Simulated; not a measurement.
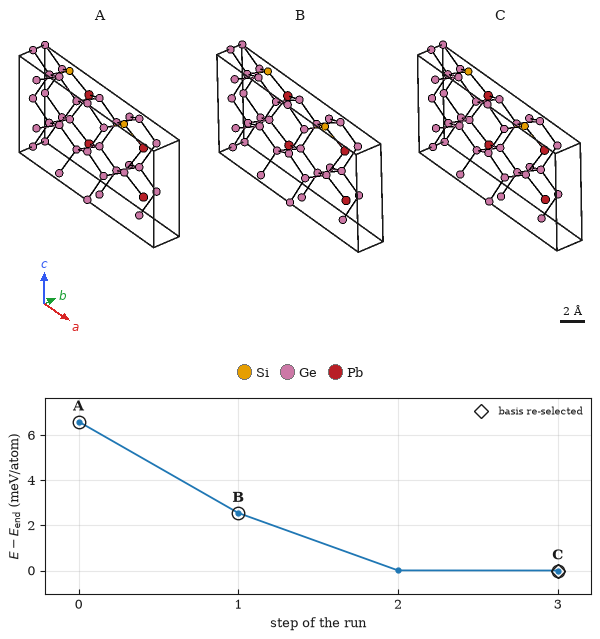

Frames of a relaxation of a crystal of SiGe$_{13}$Pb$_{2}$ (a generated structure, set up in P1) (coarse preliminary run), marked on the history of the run. Style: ball-and-stick. Shown: the larger cell on standard axes (2 times the calculation's cell), slightly off an axis.

Case: elements placed on the diamond lattice with unlike neighbours, relaxed further on a centred mesh.

These are results of DFT PBE, scalar-relativistic, plane waves, PAW, not measurements.

The input:
```yaml
crystal:
  lattice:
    - [-5.815153802, 5.8712739549, -0.1945073842]
    - [-5.8212908138, -0.200644396, 5.8641954129]
    - [0.1532315289, 5.8299980996, 5.8167825458]
  atoms:
    - { symbol: Si, position: [0.5169909953, 0.0185898416, 0.9872025427] }
    - { symbol: Ge, position: [0.9818151481, 0.009458926, 0.0046904714] }
    - { symbol: Ge, position: [0.9993004759, 0.5002659133, 0.0023283686] }
    - { symbol: Ge, position: [0.9816809746, 0.0096402579, 0.5054322734] }
    - { symbol: Ge, position: [0.5081967912, 0.4826851289, 0.0049277275] }
    - { symbol: Ge, position: [0.5160644257, 0.0171210822, 0.4876814331] }
    - { symbol: Ge, position: [0.9991512841, 0.4998308887, 0.5017339315] }
    - { symbol: Ge, position: [0.5080506358, 0.4837637526, 0.5050886293] }
    - { symbol: Ge, position: [0.872848597, 0.8720859952, 0.3746571064] }
    - { symbol: Ge, position: [0.8704273345, 0.3714012861, 0.3752695086] }
    - { symbol: Ge, position: [0.8676749655, 0.8744361001, 0.8754082575] }
    - { symbol: Ge, position: [0.3719806432, 0.3728940088, 0.3747015251] }
    - { symbol: Ge, position: [0.8709587806, 0.3715504268, 0.8760747279] }
    - { symbol: Ge, position: [0.3739656599, 0.3684700716, 0.8749458825] }
    - { symbol: Pb, position: [0.3726547613, 0.8738569128, 0.3736610443] }
    - { symbol: Pb, position: [0.3732830238, 0.8732121056, 0.8822854576] }
  symmetry: { detect: false }
basis:
  ecutwfc: 420
kpoints:
  mp_grid: { grid: [3, 3, 3] }
hamiltonian:
  xc: pbe
scf:
  occupations: { method: gaussian, width: 0.1 }
  lower_state_search: "off"
output:
  forces: true
  stress: true
  eigenvalues: true
relax:
  adjacent_minimum: "off"
  f_tol: 0.04
  max_steps: 25
  cell: { stress_tol: 0.3 }
```

Launched with:
```bash
dft run input.yaml --threads 4 --pin off --max-ram 9216MiB --backend cpu --events-out ev --progress --plain --runs-dir out
```

What happens along the run?

Over 2 accepted moves (3 points after the start) the energy falls by 6.6 meV per atom. The largest force component goes from 0.17 to 0.024 eV/Å. Pressure: −0.08 GPa at the start and −0.01 GPa at the end. At 1 point the geometry stayed and the basis and grid were re-selected for the new cell (energy shift of less than 0.05 meV per atom at most each time). Ge3 moves most relative to the cell: 0.039 Å along [2 0 −1]. By element the largest moves are Ge 0.039 Å, Pb 0.026 Å, Si 0.024 Å. Cell: a 14.132 → 14.527 Å (+2.8 %), b 8.578 → 8.404 Å (−2.0 %), c 8.237 → 8.298 Å (+0.7 %), α 89.9° → 90.0°, β 123.5° → 124.8°. Volume −0.1 %. Among the contacts that change: Ge6–Pb15 2.662 → 2.697 Å, Si1–Pb16 2.621 → 2.656 Å, Ge6–Pb16 2.720 → 2.693 Å, Ge2–Ge9 2.545 → 2.522 Å. Bond angles that change, for instance: Ge9–Ge7–Ge12 111.7° → 108.2°, Ge11–Ge3–Ge14 113.1° → 109.6°, Ge4–Pb15–Ge8 112.6° → 109.5°. Within 0.06 Å the space group is Cm at the start and Cm at the end; at a tighter tolerance small leftover displacements or strains of the cell lower it. From step 0 to 1: Ge3 moves most (0.08 Å), volume +0.1 %, energy −4.0 meV per atom. From step 1 to 3: Ge3 moves most (0.04 Å), volume −0.2 %, energy −2.5 meV per atom.

```json
{"step": "0", "E − E(0), meV/atom": "0.00", "largest force component, eV/Å": "0.1741", "pressure, GPa": "-0.08", "volume, Å³/atom": "26.017", "note": ""}
{"step": "1", "E − E(0), meV/atom": "-4.05", "largest force component, eV/Å": "0.2774", "pressure, GPa": "-0.11", "volume, Å³/atom": "26.053", "note": ""}
{"step": "2", "E − E(0), meV/atom": "-6.59", "largest force component, eV/Å": "0.0235", "pressure, GPa": "-0.02", "volume, Å³/atom": "26.001", "note": ""}
{"step": "3", "E − E(0), meV/atom": "-6.60", "largest force component, eV/Å": "0.0236", "pressure, GPa": "-0.01", "volume, Å³/atom": "26.001", "note": "same geometry, new basis"}
```

Time and hardware: the PBE cell relaxation behind this (16 atoms in its input) took 1.8 min of wall time on 4 threads of Arm Neoverse V2, with a peak memory of 1.7 GiB. The host was shared, and the program was a development build.
